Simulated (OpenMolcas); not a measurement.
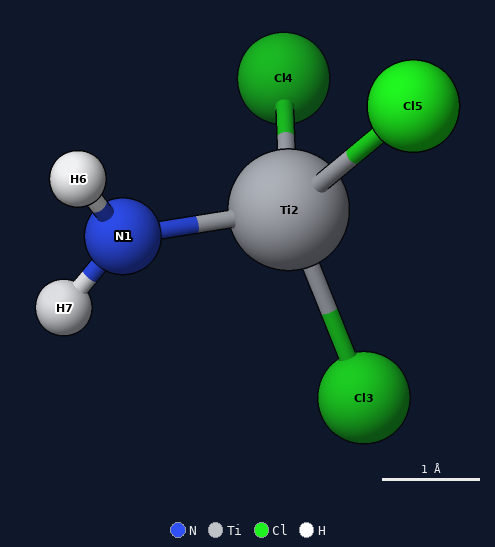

*The input geometry (ball-and-stick view, seen at a tilt; atoms are numbered from 1 in the order of the input). Sticks mark near contacts.*

**Single-point calculation of TiNH2Cl3 (part 1 of 2)**

- system: TiNH2Cl3, SMILES [NH2][Ti]([Cl])([Cl])[Cl]
- method: HF/def2-SVP, UHF (OpenMolcas 26.06)

A bond length was changed on purpose from its optimised value.

**The input**
```
* Cl3H2NTi Hartree-Fock
&gateway
baslib = $CurrDir
coord
7
bohr
N     -1.50961716     0.44367179     1.87540956
Ti     0.55471966    -0.97910301    -0.52870002
Cl     3.40159206    -3.18781490     1.47214200
Cl    -1.68914115    -3.47618711    -2.95454144
Cl     2.32870950     2.56757089    -3.12655187
H     -2.49945571     2.05957660     1.62237523
H     -1.85978341    -0.33243873     3.58712348
basis = def2-SVP
group = NoSym
&seward
&scf
uhf
scramble = 0.25
prorbitals = 1 1
```

Hardware: 1 thread of AMD EPYC (Zen 3), 192 GiB of memory available, shared host.

Launch command:
```bash
export MOLCAS_MEM=1860
pymolcas step1.input > step1.log
```

**Output**
```
--- Start Module: gateway ---

                                              &GATEWAY

                       available to each process: 1.9 GB of memory, 1 thread

 Basis Set     1 Label: N.DEF2-SVP
 Basis set is read from library:.
 basistype.tbl is not found

 Basis Set     2 Label: TI.DEF2-SVP
 Basis set is read from library:.
 basistype.tbl is not found

 Basis Set     3 Label: CL.DEF2-SVP
 Basis set is read from library:.
 basistype.tbl is not found

 Basis Set     4 Label: H.DEF2-SVP
 Basis set is read from library:.
 basistype.tbl is not found

++    Symmetry information:
      ---------------------

                    Character Table for C1

                             E
                    a        1  x, y, xy, Rz, z, xz, Ry, yz, Rx, I
--

++    Basis set information:
      ----------------------

      Basis set label: N.DEF2-SVP.........

      Electronic valence basis set:
      ------------------
      Associated Effective Charge   7.000000 au
      Associated Actual Charge      7.000000 au
      Nuclear Model: Point charge

      Shell  nPrim  nBasis  Cartesian Spherical Contaminant
         s       7       3        X
         p       4       2        X
         d       1       1                 X

      Basis set label: TI.DEF2-SVP.........

      Electronic valence basis set:
      ------------------
      Associated Effective Charge  22.000000 au
      Associated Actual Charge     22.000000 au
      Nuclear Model: Point charge

      Shell  nPrim  nBasis  Cartesian Spherical Contaminant
         s      14       5        X
         p       9       3        X
         d       5       2                 X
         f       1       1                 X

      Basis set label: CL.DEF2-SVP.........

      Electronic valence basis set:
      ------------------
      Associated Effective Charge  17.000000 au
      Associated Actual Charge     17.000000 au
      Nuclear Model: Point charge

      Shell  nPrim  nBasis  Cartesian Spherical Contaminant
         s      10       4        X
         p       7       3        X
         d       1       1                 X

      Basis set label: H.DEF2-SVP.........

      Electronic valence basis set:
      ------------------
      Associated Effective Charge   1.000000 au
      Associated Actual Charge      1.000000 au
      Nuclear Model: Point charge

      Shell  nPrim  nBasis  Cartesian Spherical Contaminant
         s       4       2        X
         p       1       1        X
--

++    Molecular structure info:
      -------------------------

                    ************************************************
                    **** Cartesian Coordinates / bohr, angstrom ****
                    ************************************************

     Center  Label                x              y              z                     x              y              z
        1      N1              -1.509617       0.443672       1.875410             -0.798855       0.234781       0.992424
        2      TI2              0.554720      -0.979103      -0.528700              0.293545      -0.518119      -0.279776
        3      CL3              3.401592      -3.187815       1.472142              1.800045      -1.686919       0.779024
        4      CL4             -1.689141      -3.476187      -2.954541             -0.893855      -1.839519      -1.563476
        5      CL5              2.328709       2.567571      -3.126552              1.232300       1.358700      -1.654500
        6      H6              -2.499456       2.059577       1.622375             -1.322655       1.089881       0.858524
        7      H7              -1.859783      -0.332439       3.587123             -0.984155      -0.175919       1.898224

                    ***************************************
                    *    InterNuclear Distances / bohr    *
                    ***************************************

               1 N1            2 TI2           3 CL3           4 CL4           5 CL5           6 H6
    1 N1       0.000000
    2 TI2      3.473545        0.000000
    3 CL3      6.121299        4.121463        0.000000
    4 CL4      6.223018        4.141865        6.752351        0.000000
    5 CL5      6.653068        4.740756        7.444698        7.259457        0.000000
    6 H6       1.911794        4.815463        7.898104        7.228379        6.791285        0.000000
    7 H7       1.911787        4.815392        6.348889        7.259866        8.427750        3.160879

               7 H7
    7 H7       0.000000

                    *******************************************
                    *    InterNuclear Distances / angstrom    *
                    *******************************************

               1 N1            2 TI2           3 CL3           4 CL4           5 CL5           6 H6
    1 N1       0.000000
    2 TI2      1.838121        0.000000
    3 CL3      3.239252        2.180984        0.000000
    4 CL4      3.293079        2.191781        3.573190        0.000000
    5 CL5      3.520652        2.508700        3.939565        3.841539        0.000000
    6 H6       1.011678        2.548233        4.179497        3.825093        3.593793        0.000000
    7 H7       1.011674        2.548196        3.359687        3.841756        4.459773        1.672665

               7 H7
    7 H7       0.000000

                    **************************************
                    *    Valence Bond Angles / degree    *
                    **************************************
                          Atom centers                 Phi
                      6 H6       1 N1       7 H7       111.52
--

            Nuclear Potential Energy            512.96693183 au

--- Stop Module: gateway /rc=_RC_ALL_IS_WELL_ ---

--- Start Module: seward ---

                                              &SEWARD

                       available to each process: 1.9 GB of memory, 1 thread

               SEWARD will generate:
                  Multipole Moment integrals up to order  2
                  Kinetic Energy integrals
                  Nuclear Attraction integrals (point charge)
                  One-Electron Hamiltonian integrals
                  Velocity integrals
                  Orbital angular momentum around (  0.8431  -1.0792  -0.9179 )
                  Velocity quadrupole around (  0.8431  -1.0792  -0.9179 )
                  Two-Electron Repulsion integrals

                   Integrals are discarded if absolute value <: 1.00E-14
                   Integral cutoff threshold is set to       <: 1.00E-16

            Nuclear Potential Energy            512.96693183 au

      Basis set specifications :
      Symmetry species         a
      Basis functions          109

--- Stop Module: seward /rc=_RC_ALL_IS_WELL_ ---
--- Module seward spent 5 seconds ---

--- Start Module: scf ---

                                                &SCF

                       available to each process: 1.9 GB of memory, 1 thread

++    Input section:
      --------------

      Header of the integral files:

      Cartesian coordinates in angstrom:
      -----------------------------------------------------
      No.  Label        X            Y            Z
      -----------------------------------------------------
       1   N1        -0.79885500   0.23478100   0.99242400
       2   TI2        0.29354500  -0.51811900  -0.27977600
       3   CL3        1.80004500  -1.68691900   0.77902400
       4   CL4       -0.89385500  -1.83951900  -1.56347600
       5   CL5        1.23230000   1.35870000  -1.65450000
       6   H6        -1.32265500   1.08988100   0.85852400
       7   H7        -0.98415500  -0.17591900   1.89822400
      -----------------------------------------------------
      Nuclear repulsion energy =  512.96693183
--

++    Orbital specifications:
      -----------------------

      Symmetry species               1
                                     a
      Frozen orbitals                0
      Occupied orbitals alpha       41
      Occupied orbitals beta        41
      Secondary orbitals alpha      68
      Secondary orbitals beta       68
      Deleted orbitals               0
      Total number of orbitals     109
      Number of basis functions    109
--

      Molecular charge                           0.000

++    Optimization specifications:
      ----------------------------

      SCF Algorithm: Conventional USCF
      D(i)-D(i-1) density differences are used
      Number of density matrices in core                 5
      Maximum number of NDDO SCF iterations            400
      Maximum number of HF SCF iterations              400
      Threshold for SCF energy change             1.00E-09
      Threshold for density matrix                1.00E-04
      Threshold for Fock matrix                   1.50E-04
      Threshold for linear dependence             1.00E-09
      Threshold at which DIIS is turned on        1.50E-01
      Maximum depth in the DIIS procedure                5
      Maximum depth in the BFGS Hessian update          30
      Threshold at which QNR/C2DIIS is turned on  7.50E-02
      Threshold for Norm(delta) (QNR/C2DIIS)      1.00E-03
      All orbitals punched on: UHFORB
--

      Input vectors read from INPORB
      Orbital file label: *Guess orbitals
      Start orbitals are scrambled in order to introduce symmetry breaking

++ Convergence information
                               UHF SCF        iterations: Energy and convergence statistics

Iter     Tot. SCF        One-elec.       Two-elec.     Energy      Max Dij or  Max Fij      DNorm      TNorm      AccCon     Time
         Energy          Energy          Energy        Change      Delta Norm                                                in Sec.

 The total and one-electron energies are shifted by a value of      2000. a.u.

   1  -281.603951092 -2170.939343038  1376.368460121   0.00E+00    4.14E-01*   1.24E-01*    1.43E+01   3.19E+02   None         1.
   2  -258.650107525 -2119.095206415  1347.478167065   2.30E+01*   3.82E-01*   5.02E-01*    4.24E+01   3.16E+02   EDIIS        1.
   3  -281.969705832 -2157.617738727  1362.681101070  -2.33E+01*   3.35E-01*   5.99E-02*    2.11E+00   3.17E+02   EDIIS        1.
   4  -281.838881817 -2171.752975036  1376.947161394   1.31E-01*   6.07E-02*   5.25E-02*    2.13E+00   3.19E+02   EDIIS        1.
   5  -282.117263851 -2163.052690361  1367.968494685  -2.78E-01*   4.17E-02*   1.07E-02*    6.37E-01   3.18E+02   c2DIIS       1.
   6  -282.120938973 -2163.007829049  1367.919958250  -3.68E-03*   7.35E-02*   9.09E-03*    1.95E-01   3.18E+02   QNRc2DIIS    1.
   7  -282.121671495 -2162.793622510  1367.705019191  -7.33E-04*   4.00E-02*   5.43E-03*    9.58E-02   3.17E+02   QNRc2DIIS    1.
   8  -282.122137029 -2162.993079487  1367.904010633  -4.66E-04*   2.79E-02*   1.20E-03*    5.12E-02   3.18E+02   QNRc2DIIS    1.
   9  -282.122181384 -2162.924578868  1367.835465659  -4.44E-05*   8.22E-03*   9.29E-04*    3.22E-02   3.17E+02   QNRc2DIIS    1.
  10  -282.122205091 -2162.970884751  1367.881747835  -2.37E-05*   5.59E-03*   3.43E-04*    1.19E-02   3.18E+02   QNRc2DIIS    1.
  11  -282.122207729 -2162.970003420  1367.880863866  -2.64E-06*   1.71E-03*   8.60E-05     7.16E-03   3.18E+02   QNRc2DIIS    1.
  12  -282.122208002 -2162.971555992  1367.882416166  -2.73E-07*   6.27E-04    2.78E-05     2.18E-03   3.18E+02   QNRc2DIIS    1.
  13  -282.122208062 -2162.971328615  1367.882188728  -6.01E-08*   4.09E-04    1.19E-05     8.48E-04   3.18E+02   QNRc2DIIS    1.
  14  -282.122208076 -2162.971171972  1367.882032071  -1.41E-08*   1.17E-04    9.02E-06     5.19E-04   3.18E+02   QNRc2DIIS    1.
  15  -282.122208078 -2162.971179222  1367.882039319  -1.73E-09*   8.44E-05    7.48E-06     1.34E-04   3.18E+02   QNRc2DIIS    1.
  16  -282.122208079 -2162.971206725  1367.882066820  -1.64E-09*   9.06E-05    6.58E-06     9.31E-05   3.18E+02   QNRc2DIIS    1.
  17  -282.122208079 -2162.971223642  1367.882083738  -5.37E-11    9.45E-05    7.19E-06     1.18E-04   3.18E+02   QNRc2DIIS    1.

       Convergence after  17 Iterations
--

 *****************************************************************************************************************************
 *                                             SCF/KS-DFT Program, Final results                                             *
 *                                                       Final Results                                                       *
 *****************************************************************************************************************************
```

Timing: the OpenMolcas run behind this (7 atoms in its input) needed 21 s on one thread of AMD EPYC 7R43 (Zen 3). The machine was shared, so the time is rough.
